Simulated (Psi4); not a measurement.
# MgH2 (SMILES [H][Mg][H]): PBE0/6-31+G(d,p) (spherical functions, sweep point 5)

Aim: the energy change on altering one bond length of MgH2 at PBE0/6-31+G** (spherical functions, sweep point 5), from 2 runs. 

The results are computed with Psi4 1.11.

## (1) The system as given

MgH2: 3 atoms, total charge 0, spin state singlet. SMILES: `[H][Mg][H]`. The shape comes from GFN2-xTB, which is rough for such elements, and wasn't checked as a minimum.

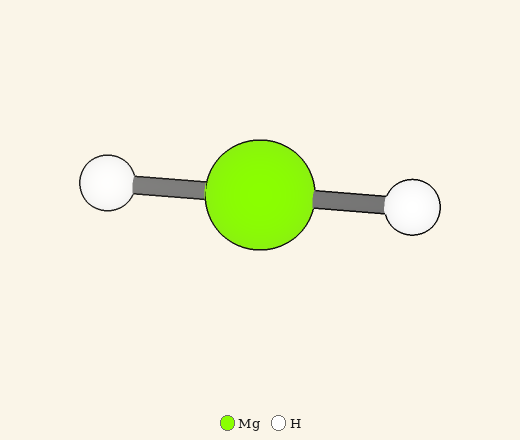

The structure, seen from a chosen angle (magnesium green, hydrogen white).

## (2) A single-point energy at PBE0/6-31+G(d,p) (spherical functions, sweep point 5)

input.in

```
memory 1.6 GB

molecule {
  Mg     0.000850     0.000480     0.000960
  H     -0.017730    -0.021700     1.630720
  H      0.016880     0.021220    -1.631680
  symmetry c1
}

set {
  basis 6-31+G**
  puream true
  scf_type pk
  dft_radial_points 99
  dft_spherical_points 590
}

energy("pbe0")
```

Run with:

```sh
$ psi4 input.in input.out -n 1
```

input.out (excerpt; [...] marks lines left out):

```text
[...]
  Running in c1 symmetry.
[...]
  Nuclear repulsion =    7.946907075330554
[...]
  Multiplicity = 1
[...]
  Nalpha       = 7
  Nbeta        = 7
[...]
    Number of basis functions: 32
[...]
   @RKS iter   1:  -201.07312616497410   -3.57839e-01   5.43877e-03 DIIS/ADIIS
[...]
   @RKS iter   5:  -201.10453477709859   -5.52450e-09   2.93614e-07 DIIS
[...]
    Orbital Energies [Eh]
    ---------------------
    Doubly Occupied:
       1A    -46.909810     2A     -3.146188     3A     -1.870417
       4A     -1.870417     5A     -1.862951     6A     -0.318335
       7A     -0.266891
[...]
  @RKS Final Energy:  -201.10453477709859
   => Energetics <=
    Nuclear Repulsion Energy =              7.9469070753305537
    One-Electron Energy =                -296.4309892373383946
    Two-Electron Energy =                 100.3151285245388635
    DFT Exchange-Correlation Energy =     -12.9355811396296101
    Empirical Dispersion Energy =           0.0000000000000000
    VV10 Nonlocal Energy =                  0.0000000000000000
    Total Energy =                       -201.1045347770985927
[...]
 Multipole Moments:
 ------------------------------------------------------------------------------------
     Multipole            Electronic (a.u.)      Nuclear  (a.u.)        Total (a.u.)
 ------------------------------------------------------------------------------------
 L = 1.  Multiply by 2.5417464519 to convert [e a0] to [Debye]
 Dipole X            :         -0.0051762            0.0025309           -0.0026453
 Dipole Y            :          0.0046411           -0.0024891            0.0021520
 Dipole Z            :          0.0000000           -0.0000000            0.0000000
 Magnitude           :                                                    0.0034101
[...]
```

Run time: 2.2 s. Hardware: 1 thread of AMD EPYC 9R45 (Zen 5), shared host; peak memory 0.35 GiB.

## (3) The distorted shape, same level

calc.inp

```
memory 1600 mb

molecule geom {
  Mg     0.015714     0.018224    -1.302818
  H     -0.017730    -0.021700     1.630720
  H      0.031744     0.038964    -2.935458
  units angstrom
  symmetry c1
}

set {
  basis                6-31+G**
  puream               true
  scf_type             pk
  dft_radial_points    99
  dft_spherical_points 590
}

energy_value = energy('pbe0')
print_variables()
```

Run with:

```sh
$ psi4 -n 1 calc.inp calc.out
```

calc.out (excerpt; [...] marks lines left out):

```text
[...]
  Running in c1 symmetry.
[...]
  Nuclear repulsion =    6.169179763085853
[...]
  Multiplicity = 1
[...]
  Nalpha       = 7
  Nbeta        = 7
[...]
    Number of basis functions: 32
[...]
   @RKS iter   1:  -200.99364245808212   -3.38618e-01   4.93820e-03 DIIS/ADIIS
[...]
   @RKS iter   7:  -201.02662369313646   -2.36568e-08   1.84500e-07 DIIS
[...]
    Orbital Energies [Eh]
    ---------------------
    Doubly Occupied:
       1A    -46.985585     2A     -3.211087     3A     -1.934900
       4A     -1.934900     5A     -1.928661     6A     -0.329881
       7A     -0.218894
[...]
  @RKS Final Energy:  -201.02662369313646
   => Energetics <=
    Nuclear Repulsion Energy =              6.1691797630858529
    One-Electron Energy =                -292.1884336154915900
    Two-Electron Energy =                  97.8326562852515167
    DFT Exchange-Correlation Energy =     -12.8400261259822734
    Empirical Dispersion Energy =           0.0000000000000000
    VV10 Nonlocal Energy =                  0.0000000000000000
    Total Energy =                       -201.0266236931364574
[...]
 Multipole Moments:
 ------------------------------------------------------------------------------------
     Multipole            Electronic (a.u.)      Nuclear  (a.u.)        Total (a.u.)
 ------------------------------------------------------------------------------------
 L = 1.  Multiply by 2.5417464519 to convert [e a0] to [Debye]
 Dipole X            :         -0.0403088            0.0212998           -0.0190091
 Dipole Y            :         -2.1431847            1.1243174           -1.0188672
 Dipole Z            :         -0.0000000            0.0000000           -0.0000000
 Magnitude           :                                                    1.0190445
[...]
```

It took 2.4 s on 1 thread of AMD EPYC 9R45 (Zen 5), shared host; peak memory 0.35 GiB.

## (4) Results

At PBE0/6-31+G** (spherical functions, sweep point 5):

```
                                                          quantity          value
                                         first shape: total energy  -201.10453 Eh
                                        first shape: dipole moment         0.01 D
                                          first shape: HOMO energy       -7.26 eV
                                          first shape: LUMO energy       -0.64 eV
                                        first shape: HOMO–LUMO gap        6.62 eV
                                     distorted shape: total energy  -201.02662 Eh
                                    distorted shape: dipole moment         2.59 D
                                      distorted shape: HOMO energy       -5.96 eV
                                      distorted shape: LUMO energy       -2.02 eV
                                    distorted shape: HOMO–LUMO gap        3.94 eV
energy change with the Mg1–H2 bond stretched from 1.630 to 2.934 Å       2.120 eV
```

**Reading.** One bond (distorted shape) is far stretched, which a spin-restricted single reference describes badly; a broken-symmetry solution may lie lower. With the Mg1–H2 bond stretched from 1.630 to 2.934 Å the energy rises by 2.12 eV (49 kcal/mol). The first shape isn't relaxed at this level, so the change isn't measured from a minimum. A restricted reference can't describe the breaking bond well at this length.
